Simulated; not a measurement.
**Metal on semiconductor: SiC/WS2/ZrN**

Is SiC/WS2/ZrN a contact for electrons or for holes? The semiconductor is SiC zinc blende(111), undoped, with its far face capped by hydrogen, and the metal is ZrN rock salt(111), with WS2 3R layers between them (two layers in the relaxed core). After relaxation the nearest pair at the metal is Zr–S at 2.80 Å, at a slant. The common net has a side of 3.097 Å, which strains the semiconductor by +0.0 %, the layer between by -2.3 % and the metal by -4.8 %, against typed lattice constants near PBE's. The first steps treat the bulk crystals alone.

Program: an electronic-structure code. Level of theory: PBE+D3(BJ) DFT, plane waves, PAW files, in the first sound run; inputs show where later runs differ. Results are calculated unless marked as measured.

## (1) The starting structure

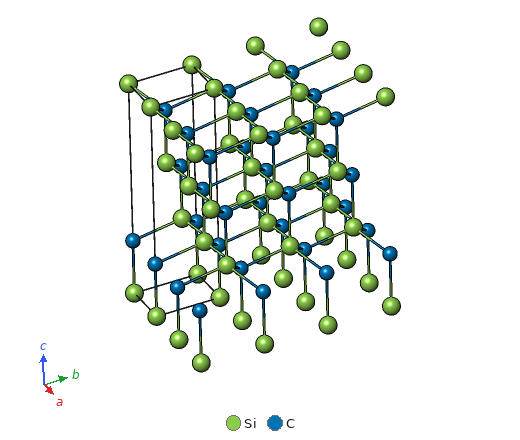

The starting structure, seen slightly off an axis (silicon green, carbon blue). 3×3×1 cells are drawn. Bonds to atoms that aren't drawn are left out. Some periodic images of atoms are drawn too.

As a file:

```cif
data_structure
_symmetry_space_group_name_H-M 'P 1'
_symmetry_Int_Tables_number 1
_cell_length_a 3.0970
_cell_length_b 3.0970
_cell_length_c 7.5866
_cell_angle_alpha 90.000
_cell_angle_beta 90.000
_cell_angle_gamma 120.000
_cell_volume 63.02
loop_
_atom_site_label
_atom_site_type_symbol
_atom_site_fract_x
_atom_site_fract_y
_atom_site_fract_z
_atom_site_occupancy
Si1 Si 0.00000 0.00000 0.00000 1
C2 C 0.00000 0.00000 0.25000 1
Si3 Si 0.33333 0.66667 0.33333 1
C4 C 0.33333 0.66667 0.58333 1
Si5 Si 0.66667 0.33333 0.66667 1
C6 C 0.66667 0.33333 0.91667 1
```

## (2) Layer spacing of the electrode, electrode SiC zinc blende(111)

The electrode is held to the junction's net and relaxed along the normal; its spacing is used for the ideal lead layers.

Contents of input.yaml:

```yaml
crystal:
  lattice:
    - [3.097, 0.0, 0.0]
    - [-1.5485, 2.6820806755, 0.0]
    - [0.0, 0.0, 7.5866014998]
  atoms:
    - { symbol: Si, position: [0.0, 0.0, 0.0] }
    - { symbol: C, position: [0.0, 0.0, 0.25] }
    - { symbol: Si, position: [0.3333333333, 0.6666666667, 0.3333333333] }
    - { symbol: C, position: [0.3333333333, 0.6666666667, 0.5833333333] }
    - { symbol: Si, position: [0.6666666667, 0.3333333333, 0.6666666667] }
    - { symbol: C, position: [0.6666666667, 0.3333333333, 0.9166666667] }
kpoints:
  mp_grid: { grid: [12, 12, 4] }
scf:
  occupations: { method: fermi_dirac, width: 0.1 }
  max_iter: 150
hamiltonian:
  xc: pbe
  dispersion: d3bj
relax:
  f_tol: 0.01
  max_steps: 40
  cell: { fix: [a, b, angles] }
```

Command:

```console
> dft run input.yaml --threads 4 --pin off --max-ram 16384MiB --backend cpu --events-out ev --progress --plain --runs-dir out
```

Numbers of over 12 decimals in the logs are rounded to 6 here.

Output:

```text
Engine: dft, aarch64-unknown-linux-gnu
Pseudopotentials: kind: paw
Pseudopotential: Si, paw, valence charge 4, recommended cutoff 420 eV (normal), Si.paw
Pseudopotential: C, paw, valence charge 4, recommended cutoff 420 eV (normal), C.paw
Functional definition: PBE
  parameter kappa = 0.804
  parameter beta = 0.066725
  exchange = pbe_x(kappa = kappa, mu = beta*pi^2/3)
  correlation = pbe_c(beta = beta)
Crystal: 6 atoms, lattice volume = 63.017 Å³
Basis set: ecut = 420 eV, 1225 PW (Γ), exchange–correlation on 48×48×108 points (8 copies of the dense FFT grid, shifted against one another)
Bands: 18, of which v1, the nominal top of the filled ones, is band 12 counted from 1 (11 counted from 0)
Symmetry: 18 space group operations
Space group: R3m (ITA 160), of the structure as read, at distance tolerance 4.0e-5 Å
k-points: 69 of 576 (time reversal used)
Non-local potential: Si, projectors of the file, l = 0: 2, l = 1: 2, l = 2: 2
Non-local potential: C, projectors of the file, l = 0: 2, l = 1: 2, l = 2: 1
PAW form: soft (Blöchl's): semilocal exchange-correlation on the pseudo side does not see the compensation charge
PAW one-centre angular grid: Si, 110 points (default); XC on 64 Gauss nodes
PAW one-centre angular grid: C, 110 points (default); XC on 64 Gauss nodes
Initial density: superposition of atomic densities (neutral atoms: chi_scale 0, normalization atom), corrected by the library's trained network
Initial wavefunctions: pseudopotential atomic-orbital guess
Functional: x = pbe(κ = 0.804, μ = 0.219515), c = pbe(β = 0.066725)
SCF iter   1: F=—  HF=-2663.260620 eV  |F-HF|=—  |Δ(HF+E_count)|=         —  Δρ=2.38e-3  dr2=3.80e-3  ethr=1.77e-3  ⟨swp⟩=5.7  Hψ=7146  notcnv=0
preconditioner: auto → none  [insulator: Δε(μ)=1.348 eV  Ē_g=11.854 eV  σ=0.100 eV  W_gap=1.00  n_scr=4 (ndim 8)  ℏωp=22.9 eV  f_vac=0.000  D(μ)=0.00/eV (n_scr^D=0)  ε∞_Penn≈4.7]
SCF iter   2: F=—  HF=-2663.260552 eV  |F-HF|=—  |Δ(HF+E_count)|=   6.86e-5  Δρ=5.54e-4  dr2=5.85e-5  ethr=1.58e-5  ⟨swp⟩=2.3  Hψ=2590  notcnv=0
SCF iter   3: F=—  HF=-2663.260716 eV  |F-HF|=—  |Δ(HF+E_count)|=   1.65e-4  Δρ=2.58e-4  dr2=1.20e-5  ethr=2.44e-7  ⟨swp⟩=2.8  Hψ=1980  notcnv=0
iter 4 did not close the SCF: its close was put off for the readings that it lacked (scf_convergence_deferred on its scf_iter line)
SCF iter   4: F=-2663.260763 eV  HF=-2663.260762 eV  |F-HF|=1.88e-7  |Δ(HF+E_count)|=   4.61e-5  Δρ=1.36e-5  dr2=5.17e-8  ethr=5.01e-8  ⟨swp⟩=2.0  Hψ=1946  notcnv=0
iter 5 did not close the SCF: its close was put off for the readings that it lacked (scf_convergence_deferred on its scf_iter line)
SCF iter   5: F=-2663.260763 eV  HF=-2663.260763 eV  |F-HF|=7.41e-10  |Δ(HF+E_count)|=   2.12e-7  Δρ=1.49e-6  dr2=9.24e-10  ethr=2.16e-10  ⟨swp⟩=2.0  Hψ=1968  notcnv=0
SCF iter   6: F=-2663.260763 eV  HF=-2663.260763 eV  |F-HF|=3.05e-11  |Δ(HF+E_count)|=  8.72e-10  Δρ=2.40e-7  dr2=2.16e-11  ethr=3.85e-12  ⟨swp⟩=1.4  Hψ=3467  notcnv=0
SCF 1 converged in 6 iterations: F = -2663.260763 eV  dr2 = 2.16e-11
  greatest PAW one-centre occupation: 0.643 electrons in one spin orbital (limit 2), on the C atom at site 5 (counted from 0), in its partial waves of l = 0
relax step   1: F+E_penalty+E_count = -2663.26076253 eV  Δ(F+E_penalty+E_count) = +0.000e0 eV  max|allowed force component| = 5.992e-4 eV/Å  Δτ_max = 0.0000 Å  P = -4.555 GPa  Ω = 63.017 Å³  fix = [a, b, alpha, beta, gamma]  reactions: a -4.542, b -4.542 GPa  (6 SCF iters, dr2 threshold 1.00e-7 eV, accepted)
Crystal: 6 atoms, lattice volume = 62.565 Å³
Basis set: ecut = 420 eV, 1213 PW (Γ), exchange–correlation on 48×48×108 points (8 copies of the dense FFT grid, shifted against one another)
Initial density: handed on by an earlier stage of this run
Initial wavefunctions: those handed on with the density
iter 1 solved again at ethr=1.15e-5 eV; its pass at ethr=3.10e-3 eV (dr2=2.77e-3 eV) is discarded
SCF iter   1: F=—  HF=-2663.269685 eV  |F-HF|=—  |Δ(HF+E_count)|=         —  Δρ=2.01e-3  dr2=2.86e-3  ethr=1.15e-5  ⟨swp⟩=2.8  Hψ=7187  notcnv=0
preconditioner: auto → none  [insulator: Δε(μ)=1.332 eV  Ē_g=11.925 eV  σ=0.100 eV  W_gap=1.00  n_scr=4 (ndim 8)  ℏωp=23.0 eV  f_vac=0.000  D(μ)=0.00/eV (n_scr^D=0)  ε∞_Penn≈4.7]
SCF iter   2: F=—  HF=-2663.268826 eV  |F-HF|=—  |Δ(HF+E_count)|=   8.59e-4  Δρ=4.85e-4  dr2=1.13e-4  ethr=1.15e-5  ⟨swp⟩=2.1  Hψ=1886  notcnv=0
SCF iter   3: F=—  HF=-2663.268824 eV  |F-HF|=—  |Δ(HF+E_count)|=   2.03e-6  Δρ=1.54e-4  dr2=7.55e-6  ethr=4.73e-7  ⟨swp⟩=2.2  Hψ=2070  notcnv=0
iter 4 did not close the SCF: its close was put off for the readings that it lacked (scf_convergence_deferred on its scf_iter line)
SCF iter   4: F=-2663.268825 eV  HF=-2663.268825 eV  |F-HF|=1.08e-7  |Δ(HF+E_count)|=   1.43e-6  Δρ=2.11e-5  dr2=1.06e-7  ethr=3.15e-8  ⟨swp⟩=2.0  Hψ=2070  notcnv=0
iter 5 did not close the SCF: its close was put off for the readings that it lacked (scf_convergence_deferred on its scf_iter line)
SCF iter   5: F=-2663.268825 eV  HF=-2663.268825 eV  |F-HF|=1.18e-9  |Δ(HF+E_count)|=   1.19e-7  Δρ=1.90e-6  dr2=1.07e-9  ethr=4.43e-10  ⟨swp⟩=2.5  Hψ=2020  notcnv=0
SCF iter   6: F=-2663.268825 eV  HF=-2663.268825 eV  |F-HF|=1.36e-11  |Δ(HF+E_count)|=   1.42e-9  Δρ=1.93e-7  dr2=9.33e-12  ethr=4.48e-12  ⟨swp⟩=1.0  Hψ=3516  notcnv=0
SCF 2 converged in 6 iterations: F = -2663.268825 eV  dr2 = 9.33e-12
  greatest PAW one-centre occupation: 0.644 electrons in one spin orbital (limit 2), on the C atom at site 5 (counted from 0), in its partial waves of l = 0
relax step   2: F+E_penalty+E_count = -2663.26882530 eV  Δ(F+E_penalty+E_count) = -8.063e-3 eV  max|allowed force component| = 5.768e-2 eV/Å  Δτ_max = 0.0033 Å  P = -3.047 GPa  Ω = 62.565 Å³  energy of the carried Pulay correction = +8.085e-4 eV  fix = [a, b, alpha, beta, gamma]  reactions: a -4.094, b -4.094 GPa  (6 SCF iters, dr2 threshold 6.00e-7 eV, accepted)
Crystal: 6 atoms, lattice volume = 62.492 Å³
iter 1 solved again at ethr=3.71e-7 eV; its pass at ethr=3.10e-3 eV (dr2=8.91e-5 eV) is discarded
SCF iter   1: F=—  HF=-2663.269323 eV  |F-HF|=—  |Δ(HF+E_count)|=         —  Δρ=3.84e-4  dr2=9.75e-5  ethr=3.71e-7  ⟨swp⟩=2.8  Hψ=6924  notcnv=0
preconditioner: auto → none  [insulator: Δε(μ)=1.306 eV  Ē_g=11.926 eV  σ=0.100 eV  W_gap=1.00  n_scr=4 (ndim 8)  ℏωp=23.0 eV  f_vac=0.000  D(μ)=0.00/eV (n_scr^D=0)  ε∞_Penn≈4.7]
SCF iter   2: F=—  HF=-2663.269301 eV  |F-HF|=—  |Δ(HF+E_count)|=   2.19e-5  Δρ=9.94e-5  dr2=4.61e-6  ethr=3.71e-7  ⟨swp⟩=2.1  Hψ=1891  notcnv=0
iter 3 did not close the SCF: its close was put off for the readings that it lacked (scf_convergence_deferred on its scf_iter line)
SCF iter   3: F=-2663.269300 eV  HF=-2663.269300 eV  |F-HF|=9.93e-9  |Δ(HF+E_count)|=   1.41e-6  Δρ=2.48e-5  dr2=1.96e-7  ethr=1.92e-8  ⟨swp⟩=2.7  Hψ=2085  notcnv=0
iter 4 did not close the SCF: its close was put off for the readings that it lacked (scf_convergence_deferred on its scf_iter line)
SCF iter   4: F=-2663.269300 eV  HF=-2663.269300 eV  |F-HF|=3.39e-9  |Δ(HF+E_count)|=   3.68e-9  Δρ=4.71e-6  dr2=5.79e-9  ethr=8.15e-10  ⟨swp⟩=2.1  Hψ=2074  notcnv=0
iter 5 did not close the SCF: its close was put off for the readings that it lacked (scf_convergence_deferred on its scf_iter line)
SCF iter   5: F=-2663.269300 eV  HF=-2663.269300 eV  |F-HF|=1.15e-10  |Δ(HF+E_count)|=   3.78e-9  Δρ=5.50e-7  dr2=9.89e-11  ethr=2.41e-11  ⟨swp⟩=2.9  Hψ=2202  notcnv=0
SCF iter   6: F=-2663.269300 eV  HF=-2663.269300 eV  |F-HF|=4.55e-12  |Δ(HF+E_count)|=  1.29e-10  Δρ=8.87e-8  dr2=2.14e-12  ethr=1.00e-12  ⟨swp⟩=1.0  Hψ=3586  notcnv=0
SCF 3 converged in 6 iterations: F = -2663.269300 eV  dr2 = 2.14e-12
relax step   3: F+E_penalty+E_count = -2663.26929957 eV  Δ(F+E_penalty+E_count) = -4.743e-4 eV  max|allowed force component| = 3.655e-2 eV/Å  Δτ_max = 0.0003 Å  P = -2.797 GPa  Ω = 62.492 Å³  energy of the carried Pulay correction = +9.389e-4 eV  fix = [a, b, alpha, beta, gamma]  reactions: a -4.074, b -4.074 GPa  (6 SCF iters, dr2 threshold 6.00e-7 eV, accepted)
[...]
relax step   4: F+E_penalty+E_count = -2663.26942675 eV  Δ(F+E_penalty+E_count) = -1.272e-4 eV  max|allowed force component| = 3.366e-5 eV/Å  Δτ_max = 0.0009 Å  P = -2.755 GPa  Ω = 62.481 Å³  energy of the carried Pulay correction = +9.581e-4 eV  fix = [a, b, alpha, beta, gamma]  reactions: a -4.132, b -4.132 GPa  (6 SCF iters, dr2 threshold 1.46e-7 eV, accepted)
Initial wavefunctions: pseudopotential atomic-orbital guess (no wavefunctions were taken with the density)
iter 1 solved again at ethr=7.85e-8 eV; its pass at ethr=3.10e-3 eV (dr2=1.88e-5 eV) is discarded
SCF iter   1: F=—  HF=-2663.268558 eV  |F-HF|=—  |Δ(HF+E_count)|=         —  Δρ=4.28e-5  dr2=1.56e-7  ethr=7.85e-8  ⟨swp⟩=3.0  Hψ=10468  notcnv=0
preconditioner: auto → none  [insulator: Δε(μ)=1.310 eV  Ē_g=11.926 eV  σ=0.100 eV  W_gap=1.00  n_scr=4 (ndim 8)  ℏωp=23.0 eV  f_vac=0.000  D(μ)=0.00/eV (n_scr^D=0)  ε∞_Penn≈4.7]
SCF iter   2: F=—  HF=-2663.268567 eV  |F-HF|=—  |Δ(HF+E_count)|=   8.47e-6  Δρ=2.16e-5  dr2=3.44e-8  ethr=6.49e-10  ⟨swp⟩=2.0  Hψ=2064  notcnv=0
SCF iter   3: F=—  HF=-2663.268567 eV  |F-HF|=—  |Δ(HF+E_count)|=   1.42e-7  Δρ=3.02e-6  dr2=1.10e-9  ethr=1.43e-10  ⟨swp⟩=2.0  Hψ=2041  notcnv=0
SCF iter   4: F=—  HF=-2663.268567 eV  |F-HF|=—  |Δ(HF+E_count)|=   2.63e-9  Δρ=5.21e-7  dr2=6.32e-11  ethr=4.58e-12  ⟨swp⟩=2.2  Hψ=2003  notcnv=0
iter 5 did not close the SCF: its close was put off for the readings that it lacked (scf_convergence_deferred on its scf_iter line)
SCF iter   5: F=-2663.268567 eV  HF=-2663.268567 eV  |F-HF|=1.36e-12  |Δ(HF+E_count)|=  3.64e-11  Δρ=9.57e-8  dr2=2.11e-12  ethr=1.00e-12  ⟨swp⟩=1.0  Hψ=1242  notcnv=0
SCF iter   6: F=-2663.268567 eV  HF=-2663.268567 eV  |F-HF|=4.55e-13  |Δ(HF+E_count)|=  1.36e-12  Δρ=1.39e-8  dr2=3.87e-14  ethr=1.00e-12  ⟨swp⟩=2.3  Hψ=3641  notcnv=0
SCF 5 converged in 6 iterations: F = -2663.268567 eV  dr2 = 3.87e-14
relax step   5: F+E_penalty+E_count = -2663.26856672 eV  Δ(F+E_penalty+E_count) = +8.600e-4 eV  max|allowed force component| = 2.371e-5 eV/Å  Δτ_max = 0.0000 Å  P = -2.779 GPa  Ω = 62.481 Å³  fix = [a, b, alpha, beta, gamma]  reactions: a -4.147, b -4.147 GPa  stress off target by 4.38e-2 GPa on what of the cell is left free  SCF on the basis re-selected at this cell (its energy is not comparable with the rows above)  (6 SCF iters)
basis re-selected at this cell: Δ(F+E_penalty+E_count) = +8.600e-4 eV, ΔP = -0.024 GPa vs the last step (what re-selecting the basis moved, of the pressure what is left beyond the Pulay correction that the steps carried, after the strain that the cell walked since its last selection, with what the two solves' SCF thresholds leave and, on support functions, any second-order correction that the steps lacked; it is no m [...]
SCF converged after 6 iterations
Free energy (F): -2663.268567 eV
Harris-Foulkes:  -2663.268567 eV  (|F-HF|=4.55e-13)
Internal energy: -2663.268509 eV  (E = F + TS)
E sigma→0 (E₀):  -2663.268538 eV
Entropy (-TS):   -0.000058 eV (-0.010 meV/atom)
Fermi energy:    10.176135 eV
--- Per-component energies (eV) ---
  E_band       = 84.528992
  E_kinetic    = 406.109927
  E_local      = -314.411680  (includes V_loc(G=0)·N_el)
  E_nonlocal   = 155.304386
  E_hartree    = 96.363201
  E_xc         = -316.159897
  E_vxc        = -327.654188  (∫ρ·V_xc dr)
  E_paw        = -1836.181370  (= ΣΔE_a)
  E_vpaw       = -27.545893  (= ΣTr[D̂ρ^β])
  E_aug_tail   = 0.000035  (compensation charges beyond the density's cutoff)
  E_ewald      = -852.497800
  E_disp       = -1.795312  (pairwise vdW)
  E_smearing   = -0.000058  (= −TS)
  E_closure    = 0.000000  (closes the sum)
  Σ components = -2663.268567   (vs F -2663.268567, Δ=0.00e0)
--- Forces (eV/Å), atoms counted from 1 ---
  atom   1  Si     0.00000000    -0.00000000     0.00002384
  atom   2  C     -0.00000000     0.00000000    -0.00002357
  atom   3  Si     0.00000000    -0.00000000     0.00002384
  atom   4  C     -0.00000000     0.00000000    -0.00002357
  atom   5  Si     0.00000000    -0.00000000     0.00002384
  atom   6  C     -0.00000000     0.00000000    -0.00002357
  max |Σ_I F_I| component: 8.04e-7 eV/Å
--- Stress (GPa, compression-positive) ---
       -4.146619      -0.000000      -0.000000
       -0.000000      -4.146619       0.000000
       -0.000000       0.000000      -0.043772
  P = ⅓ Tr σ = -2.7790 GPa (-27.790 kbar)
--- Relaxed structure (4 steps of the walk, 4 accepted, 1 SCFs on fresh bases) ---
  F+E_penalty+E_count = -2663.26856672 eV   max|allowed force component| = 2.371e-5 eV/Å   (the final SCF, on the basis selected at the relaxed cell)
  cell:  # Å, volume = 62.4813 Å³
    - [3.097000, 0, 0]
    - [-1.548500, 2.682081, 0]
    - [0, 0, 7.522069]
  atoms:
    - { symbol: Si, position: [-1.0254456951337849e-19, 0, -0.000279885] }
    - { symbol: C, position: [1.0254456951337851e-19, 0, 0.250280] }
    - { symbol: Si, position: [0.333333, 0.666667, 0.333053] }
    - { symbol: C, position: [0.333333, 0.666667, 0.583613] }
    - { symbol: Si, position: [0.666667, 0.333333, 0.666387] }
    - { symbol: C, position: [0.666667, 0.333333, 0.916947] }
```

The job ended after 8.3 s (4 threads of Arm Neoverse V2, shared host; peak memory 0.42 GiB).

Relaxation path:

```
step  energy less that of the first step (eV)  largest force component (eV/Å)  pressure (GPa)  volume (Å³)
   1                                   0.0000                          0.0006           -4.55        63.02
   2                                  -0.0081                          0.0577           -3.05        62.56
   3                                  -0.0085                          0.0365           -2.80        62.49
   4                                  -0.0087                          0.0000           -2.76        62.48
  5*                                  -0.0078                          0.0000           -2.78        62.48
```

Relaxation steps marked * repeat the geometry before them on a plane-wave basis chosen anew for their cell, so energy and pressure can jump there.

The run keeps the 18 symmetry operations that it works with, so distortions that break them were not tested.

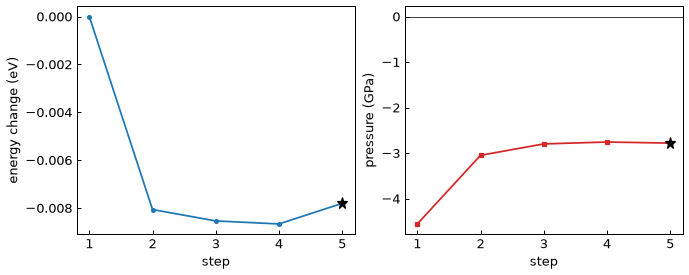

Energy and pressure along the relaxation. Stars mark steps on a basis chosen anew.

```csv
cell as run,before,after,change
a (Å),3.097,3.097,-0.0 %
b (Å),3.097,3.097,-0.0 %
c (Å),7.587,7.522,-0.9 %
volume (Å³/atom),10.50,10.41,-0.9 %
```

Final coordinates:

```cif
data_structure
_symmetry_space_group_name_H-M 'P 1'
_symmetry_Int_Tables_number 1
_cell_length_a 3.0970
_cell_length_b 3.0970
_cell_length_c 7.5221
_cell_angle_alpha 90.000
_cell_angle_beta 90.000
_cell_angle_gamma 120.000
_cell_volume 62.48
loop_
_atom_site_label
_atom_site_type_symbol
_atom_site_fract_x
_atom_site_fract_y
_atom_site_fract_z
_atom_site_occupancy
Si1 Si 0.00000 0.00000 0.99972 1
C2 C 0.00000 0.00000 0.25028 1
Si3 Si 0.33333 0.66667 0.33305 1
C4 C 0.33333 0.66667 0.58361 1
Si5 Si 0.66667 0.33333 0.66639 1
C6 C 0.66667 0.33333 0.91695 1
```

Numbers from this step:

```
free energy  : -2663.2686 eV
Fermi energy : 10.18 eV
pressure     : -2.779 GPa
```

The relaxation ends with a largest force component of 2.4e-5 eV/Å.

(Part 1 of 6 ends here.)

[Logs are printed without paths, hosts, clocks, repeated set-up lines and the standing remarks that a program may print on its own settings, such as how far it seeks lower states.]

[Hosts, paths, dates, database ids (printed as entryN), source tags and the programs' standing remarks are cut or masked in the printed files.]
